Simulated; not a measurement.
Input

```
crystal:
  periodic: [false, false, false]
  atoms:
    - {symbol: F, position_ang: [-0.427172, -0.298812, 1.876661]}
    - {symbol: Hf, position_ang: [-0.006753, -0.025550, 0.063665]}
    - {symbol: Cl, position_ang: [1.826649, -1.342608, -0.489354]}
    - {symbol: Cl, position_ang: [-1.840392, -0.626715, -1.231803]}
    - {symbol: Cl, position_ang: [0.497568, 2.219985, -0.260569]}
basis:
  gaussian: {orbitals: def2-TZVPP}
hamiltonian: {xc: pbe0, dispersion: d4}
output: {orbitals: {seedname: orbitals}}
```

Launched as:

```sh
dft run in.yaml --threads 4 --pin off --events-out ev --progress --plain --max-ram 10444MiB
```

Geometry: PBE0-D4/def2-TZVP; core potentials replace the inner electrons of Hf.

All numbers below come from an electronic-structure code, RKS PBE0-D4/def2-TZVPP.

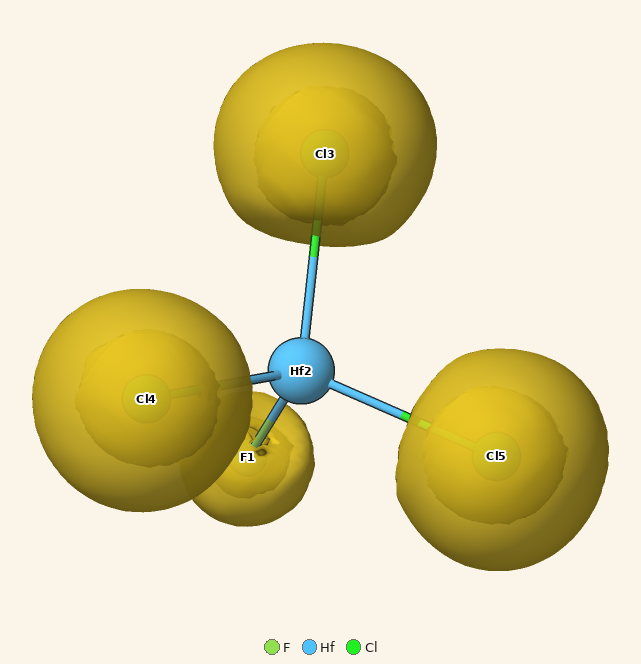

Cl3FHf. Isosurface of the ELF at 0.8 (yellow), seen at a tilt. Only the valence region is drawn (cores and ρ < 0.01 e/Å³ removed).

> Where are the electrons localised?

At this value the surface marks out three regions wrapped around Cl (the valence shell of each) and one region wrapped around F (its valence shell).

Values along some short contacts:
Hf–F (1.88 Å): the ELF peaks at about 0.85 in the valence shell of F, 0.5 Å from its nucleus, and drops to about 0.25 between the two atoms. Hf–Cl (2.32 Å): the ELF peaks at about 0.85 in the valence shell of Cl, 0.8 Å from its nucleus, and is about 0.40 at the midpoint.

Cost: a run of the PBE0-D4/def2-TZVPP single point behind this (5 atoms in its input) needed 2.1 s of wall time on 4 threads of Intel Xeon Platinum 8488C. The host was shared, and the program was a development build.
